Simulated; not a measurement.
# (CdSe)1(MgSe)3 [001] superlattice, started as zinc blende: phonon inputs changed, part 2 of 2

Which inputs matter for the phonons of (CdSe)1(MgSe)3 [001] superlattice, started as zinc blende, and which break the run?

DFT PBEsol, scalar-relativistic, plane waves, PAW.

So far: Starting point; Linear response at the zone centre.

The structure was built from a prototype and need not be the compound's stable phase.

## 2. Linear response at the zone centre (continued)

Without the LO-TO term. Patterns of degenerate modes are one choice out of their space. Modes at Γ, with each element's share of the kinetic energy:

```
mode  frequency (cm⁻¹)  symmetry  Cd %  Mg %  Se %
   1               0.0  acoustic    22    15    63
   2               0.0  acoustic    22    15    63
   3               0.0  acoustic    22    15    63
   4              44.3         E    43    10    47
   5              44.3         E    43    10    47
   6              58.7         E     0    24    76
   7              58.7         E     0    24    76
   8              70.6         E     2    24    74
   9              70.6         E     2    24    74
  10              94.3        B2    32     8    60
  11             114.7        A1     0    16    84
  12             167.0        A1     0     0   100
  13             173.1         E    32     0    67
  14             173.1         E    32     0    67
  15             180.6        B2    44     3    52
  16             261.4         E     0    75    25
  17             261.4         E     0    75    25
  18             265.2         E     0    76    24
  19             265.2         E     0    76    24
  20             273.9         E     0    76    24
  21             273.9         E     0    76    24
  22             276.7        B2     1    81    18
  23             311.8        B2     0    93     7
  24             317.9        A1     0    84    16
```

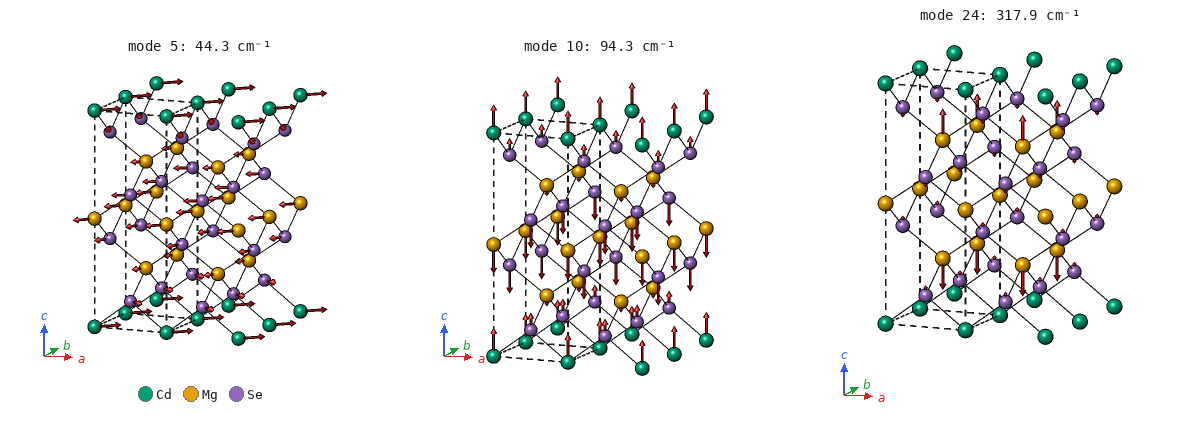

Displacement patterns of modes 5, 10 and 24 at Γ; arrows are exaggerated. 2×2×1 cells are drawn. Some periodic images of atoms are drawn too.

Before it was imposed, the acoustic sum rule was missed by 6.1e-5 eV/Å² and the charge sum rule by 0.021 e. Small misses are needed for a sound result but don't prove that mesh and cutoff are converged. The lowest optical mode is real, 44.3 cm⁻¹.

The log warns of the k mesh: “the force constants stand on the 8×8×2 k-mesh, whose period is 10.04 times the interband length at k = (0.0000, 0.0000, 0.0000), direct gap 1.864 eV, under 14: take them and everything formed from them as unconverged”.

## 3. Test: Raman on, field off

The change under test: Raman on, field off. Against the base run the input also has a cap on SCF iterations.

Input file input.yaml:

```yaml
crystal:
  lattice:
    - [2.9924580906, 2.9924580906, 0.0]
    - [-2.9924580906, 2.9924580906, 0.0]
    - [0.0, 0.0, 11.8967883863]
  atoms:
    - { symbol: Cd, position: [0.0, 0.0, 0.0] }
    - { symbol: Mg, position: [0.5, 0.5, 0.2533824513] }
    - { symbol: Mg, position: [0.0, 0.0, 0.5] }
    - { symbol: Mg, position: [0.5, 0.5, 0.7466175487] }
    - { symbol: Se, position: [0.5, 0.0, 0.1310494162] }
    - { symbol: Se, position: [0.0, 0.5, 0.3766632789] }
    - { symbol: Se, position: [0.5, 0.0, 0.6233367211] }
    - { symbol: Se, position: [0.0, 0.5, 0.8689505838] }
kpoints:
  mp_grid: { grid: [8, 8, 2] }
hamiltonian:
  xc: pbesol
scf:
  occupations: { method: fixed }
  max_iter: 90
output:
  eigenvalues: true
phonons:
  method: dfpt
  dielectric: false
  raman: true
```

Command:

```console
> dft run input.yaml --threads 8 --pin off --max-ram 14336MiB --backend cpu --events-out ev --progress --plain --runs-dir out
```

Numbers of over 12 decimals in the logs are rounded to 6 here.

The program printed:

```text
Error: invalid value for `phonons.raman`: set without dielectric: true under method: dfpt — Raman tensors are formed of the response to a field; remove raman, or set dielectric: true
```

It took 0.02 s on 8 threads of Intel Xeon 6975P-C (Granite Rapids), shared host; peak memory 0.037 GiB.

The input was rejected at the start.

The program's message: “Error: invalid value for `phonons.raman`: set without dielectric: true under method: dfpt — Raman tensors are formed of the response to a field; remove raman, or set dielectric: true”

The fault put into the input: Raman tensors without the field response.

## 4. Outcome

- highest optical mode at the zone centre (no LO-TO term), base: 318 cm⁻¹
- lowest optical zone-centre mode, base: 44.3 cm⁻¹

With Raman on, field off the run was refused at the start: Raman tensors without the field response. With the field response the log warns that the k mesh is coarse for the force constants too, so the frequencies may not be converged. The starting cell was built on a prototype and not taken from a measurement, so the phase need not exist. These are harmonic frequencies at zero temperature: anharmonic shifts, linewidths and thermal expansion are left out.

[Logs are printed without paths, hosts, clocks, repeated set-up lines and the standing remarks that a program may print on its own settings, such as how far it seeks lower states.]

[Hosts, paths, dates, database ids (printed as entryN), source tags and the programs' standing remarks are cut or masked in the printed files.]
